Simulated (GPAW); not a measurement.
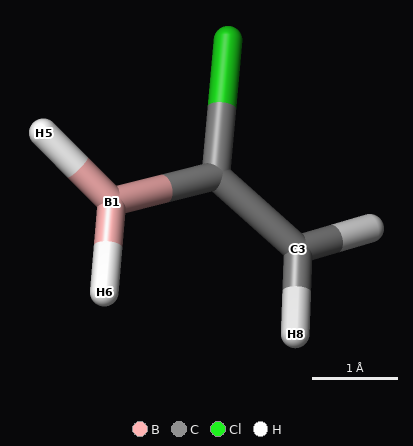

**Figure 1.** The structure (stick view, seen at a tilt; atoms are numbered from 1 in the order of the input). Bond lengths as drawn: B–C 1.55 Å, B–H 1.17 Å, C–C 1.34 Å, C–Cl 1.75 Å and C–H 1.08 Å.

Calculation of the molecule and its ions, with input and output: C2H4BCl (part 1 of 2)

System: C2H4BCl.
Method: PBE/real-space grid, scalar-relativistic datasets (GPAW 26.7.0).

The geometry comes from this level: GFN2-xTB.

The program's output
```
__  _  _
 | _ |_)|_||  |
 |__||  | ||/\| - 26.7.0

units:  Angstrom and eV
cores:  1
OpenMP: False

Versions:
  Python: 3.12.14
  ASE:    3.29.0
  Numpy:  2.5.5
  Scipy:  1.18.1
  Libxc:  7.0.0

        _gpaw.cpython-312-aarch64-linux-gnu.so

Input parameters:
  mode=FD(),
  charge=0.0,
  h=0.25,
  maxiter=100,
  occupations=Occupations(name='fermi-dirac', width=0.0, fixmagmom=False),
  symmetry=Symmetry(point_group=False, time_reversal=False),
  xc=XC(name='PBE')

Diagonalizing LCAO Hamiltonian
Converting LCAO to fd mode
         .---------------------------.
        /|                           |
       / |                           |
      /  |                           |
     /   |                           |
    /    |                           |
   /     |                           |
  /      |                           |
 *       |                           |
 |       |          H                |
 |       |            H              |
 |       |       H BH                |
 |       |        C                  |
 |       |      Cl                   |
 |       .---------------------------.
 |      /                           /
 |     /                           /
 |    /                           /
 |   /                           /
 |  /                           /
 | /                           /
 |/                           /
 *---------------------------*

Atoms  # Å, Bohr magnetons
|   | symbol |        x |        y |        z |    initial magnetic moments |
|---|--------|----------|----------|----------|-----------------------------|
| 0 |      B | 5.271510 | 7.605940 | 5.367350 | ( 0.0000,  0.0000,  0.0000) |
| 1 |      C | 5.545770 | 6.093660 | 5.525980 | ( 0.0000,  0.0000,  0.0000) |
| 2 |      C | 6.408430 | 5.561910 | 6.397160 | ( 0.0000,  0.0000,  0.0000) |
| 3 |     Cl | 4.674180 | 4.976180 | 4.500000 | ( 0.0000,  0.0000,  0.0000) |
| 4 |      H | 4.500000 | 7.992190 | 4.583370 | ( 0.0000,  0.0000,  0.0000) |
| 5 |      H | 5.856770 | 8.346360 | 6.052830 | ( 0.0000,  0.0000,  0.0000) |
| 6 |      H | 6.576380 | 4.500000 | 6.482490 | ( 0.0000,  0.0000,  0.0000) |
| 7 |      H | 6.973110 | 6.201030 | 7.053620 | ( 0.0000,  0.0000,  0.0000) |

Unit cell  # Å
| periodic |         x |         y |         z |   lengths |    angles |
|----------|-----------|-----------|-----------|-----------|-----------|
|       no | 11.473110 |  0.000000 |  0.000000 | 11.473110 | 90.000000 |
|       no |  0.000000 | 12.846360 |  0.000000 | 12.846360 | 90.000000 |
|       no |  0.000000 |  0.000000 | 11.553620 | 11.553620 | 90.000000 |

Number of symmetries: 1
Symmetry operations  # r_c * U_cc + t_c -> r_c
|   | kind |            matrix            |
|---|------|------------------------------|
| 0 |  E   |  1, 0, 0,  0, 1, 0,  0, 0, 1 |

BZ-sampling:
  Number of BZ points: 1
  Number of IBZ points: 1

  Monkhorst-Pack size: [1, 1, 1]
  Monkhorst-Pack shift: [0, 0, 0]

K-points  # in reciprocal-cell coordinates
|   |                                coordinates |     weight |
|---|--------------------------------------------|------------|
| 0 | (  0.00000000,   0.00000000,   0.00000000) | 1.00000000 |

Uniform wave function grid shape: (np.int64(43), np.int64(51), np.int64(47))
Spin-components: 1 (collinear spins)
Bands:           18
Projectors:      32
Spin-degeneracy: 2
Datatype:        float64

  Storage: CPU
  Wave functions: 14_842_224 bytes (14_842_224 per core)

Parallelization:
  kpt:    1
  domain: 1
  band:   1

Density:
  Valence electrons: 22.0
  Components: 1
  Grid points: [44 52 48]
  Charge: 0.0  # |e|

Potential:
  Grid points: [44 52 48]

species:
  B:
    name:    Boron
    Z:       5.0
    valence: 3
    core:    2
    charge:  0.0  # [|e|]
    file:    B.PBE.gz
    compensation charges:
      type: gauss
      rc: 0.20  # [Å]
      lmax: 2
    cutoffs:
      filter: 1.14  # [Å]
      core: 1.38  # [Å]
    projectors
    | kind |    occ | energy [eV] | rcut [Å] |
    |------|--------|-------------|----------|
    |   2s |  2.000 |      -9.443 |    0.635 |
    |   2p |  1.000 |      -3.606 |    0.635 |
    |    s |        |      17.768 |    0.635 |
    |    p |        |      23.605 |    0.635 |
    |    d |        |       0.000 |    0.635 |

    Using partial waves for B as LCAO basis

  C:
    name:    Carbon
    Z:       6.0
    valence: 4
    core:    2
    charge:  0.0  # [|e|]
    file:    C.PBE.gz
    compensation charges:
      type: gauss
      rc: 0.20  # [Å]
      lmax: 2
    cutoffs:
      filter: 1.14  # [Å]
      core: 1.14  # [Å]
    projectors
    | kind |    occ | energy [eV] | rcut [Å] |
    |------|--------|-------------|----------|
    |   2s |  2.000 |     -13.751 |    0.635 |
    |   2p |  2.000 |      -5.284 |    0.635 |
    |    s |        |      13.461 |    0.635 |
    |    p |        |      21.927 |    0.635 |
    |    d |        |       0.000 |    0.635 |

    Using partial waves for C as LCAO basis

  Cl:
    name:    Chlorine
    Z:       17.0
    valence: 7
    core:    10
    charge:  0.0  # [|e|]
    file:    Cl.PBE.gz
    compensation charges:
      type: gauss
      rc: 0.25  # [Å]
      lmax: 2
    cutoffs:
      filter: 1.40  # [Å]
      core: 1.49  # [Å]
    projectors
    | kind |    occ | energy [eV] | rcut [Å] |
    |------|--------|-------------|----------|
    |   3s |  2.000 |     -20.689 |    0.794 |
    |   3p |  5.000 |      -8.594 |    0.794 |
    |    s |        |       6.523 |    0.794 |
    |    p |        |      18.617 |    0.794 |
    |    d |        |       0.000 |    0.794 |

    Using partial waves for Cl as LCAO basis

  H:
    name:    Hydrogen
    Z:       1.0
    valence: 1
    core:    0
    charge:  0.0  # [|e|]
    file:    H.PBE.gz
    compensation charges:
      type: gauss
      rc: 0.15  # [Å]
      lmax: 2
    cutoffs:
      filter: 0.85  # [Å]
      core: 0.53  # [Å]
    projectors
    | kind |    occ | energy [eV] | rcut [Å] |
    |------|--------|-------------|----------|
    |   1s |  1.000 |      -6.494 |    0.476 |
    |    s |        |      20.717 |    0.476 |
    |    p |        |       0.000 |    0.476 |

    Using partial waves for H as LCAO basis

Reference energy: -15329.655843  # eV

eigensolver:
  PPCG
  Converge bands: occupied
  niter=2

density mixing:
  MSR1-Mixer
  Pratt-step length: 0.05
  Maximum mixing coefficient: 0.75
  Old densities: 10
  SVD Regularization: 0.005
  Good broyden scale: 1.0
  Trust region scale: 1.0
  Backstep threshold: 4.0
  History deletion threshold: 6.0
  Fourier metric: weight=20.0, sigma=0.015

occupation numbers:
  # Zero width

FastPoissonSolver using
    Stencil: 6*3+1=19 point O(h^6) finite-difference Laplacian
    FFT axes: []
    FST axes: [np.int64(0), np.int64(2), np.int64(1)]

xc functional:
  name: PBE with 2 nearest neighbor stencil
interpolation: tri-quintic # 5. degree polynomial

Initialization done in: 0.944 s

convergence criteria:
- Maximum [total energy] change in last 3 cyles: 0.0005 eV / valence electron
- Maximum integral of absolute [dens]ity change: 0.0001 electrons / valence electron
- Maximum integral of absolute [eigenst]ate change: 4e-08 eV^2 / valence electron
maximum number of iterations: 100

SCF iterations
|iter     |     time |      energy | eigst |  dens |
|---------|----------|-------------|-------|-------|
|iter:   1| 00:00:01 |  -42.948725 | +1.04 |       |
|iter:   2| 00:00:02 |  -42.492222 | -0.06 | -0.66 |
|iter:   3| 00:00:03 |  -39.491634 | -0.03 | -0.69 |
|iter:   4| 00:00:03 |  -39.272251 | -0.10 | -1.17 |
|iter:   5| 00:00:04 |  -39.193613 | -0.86 | -1.46 |
|iter:   6| 00:00:05 |  -39.204459 | -1.57 | -1.78 |
|iter:   7| 00:00:05 |  -39.205583 | -2.36 | -2.28 |
|iter:   8| 00:00:06 |  -39.205823c| -3.12 | -2.66 |
|iter:   9| 00:00:07 |  -39.205852c| -3.78 | -3.16 |
|iter:  10| 00:00:07 |  -39.205857c| -4.46 | -3.71 |
|iter:  11| 00:00:08 |  -39.205858c| -5.05 | -3.98 |
|iter:  12| 00:00:09 |  -39.205859c| -5.73 | -4.61c|
|iter:  13| 00:00:10 |  -39.205859c| -6.29 | -4.87c|
|iter:  14| 00:00:10 |  -39.205859c| -6.92 | -5.24c|
|iter:  15| 00:00:11 |  -39.205859c| -7.51c| -5.73c|

Converged in 15 steps
SCF loop duration: 10.149 s (0.677 s/step)
Energy contributions relative to reference atoms: (reference = -15329.655843)

Energy contributions:
  Kinetic:          42.934290
  Coulomb:         -46.082484
  Zero:              1.001867
  External:          0.000000
  Xc:              -37.059531
  Entropy:           0.000000
  Spinorbit:         0.000000
  ----------------------------
  Free energy:     -39.205859
  Extrapolated:    -39.205859

dipole moment: (0.255146, 0.009411, 0.271692)  # |e|*Ang

Fermi level: -5.139
Eigenvalues  # (at kpt = [0.000, 0.000, 0.000])
| band index |      eig [eV] | occ [0-2] |
|------------|---------------|-----------|
|          0 |       -21.878 |     2.000 |
|        ... |               |           |
|          3 |       -12.707 |     2.000 |
|          4 |       -11.600 |     2.000 |
|          5 |       -10.585 |     2.000 |
|          6 |        -9.241 |     2.000 |
|          7 |        -8.855 |     2.000 |
|          8 |        -8.464 |     2.000 |
|          9 |        -7.246 |     2.000 |
|         10 |        -6.754 |     2.000 |
|         11 |        -3.523 |     0.000 |
|         12 |        -0.649 |     0.000 |
|         13 |        -0.476 |     0.000 |
|         14 |        -0.177 |     0.000 |
|         15 |         0.600 |     0.000 |
|         16 |         0.617 |     0.000 |
|         17 |         1.130 |     0.000 |

Gap: 3.231 eV
Transition (v -> c):
  (s=0, k=0, n=10, [0.00, 0.00, 0.00]) -> (s=0, k=0, n=11, [0.00, 0.00, 0.00])
No difference between direct/indirect transitions
vacuum-level: 0.000  # V
neutral       -39.20586 eV
  __  _  _
 | _ |_)|_||  |
 |__||  | ||/\| - 26.7.0

units:  Angstrom and eV
cores:  1
OpenMP: False

Versions:
  Python: 3.12.14
  ASE:    3.29.0
  Numpy:  2.5.5
  Scipy:  1.18.1
  Libxc:  7.0.0

        _gpaw.cpython-312-aarch64-linux-gnu.so

Input parameters:
  mode=FD(),
  charge=1,
  h=0.25,
  maxiter=100,
  occupations=Occupations(name='fermi-dirac', width=0.0, fixmagmom=True),
  symmetry=Symmetry(point_group=False, time_reversal=False),
  xc=XC(name='PBE')
```

The GPAW run behind this (8 atoms in its input) took 35 s (wall time) on one thread of Arm Neoverse V1. The host was shared with other jobs.
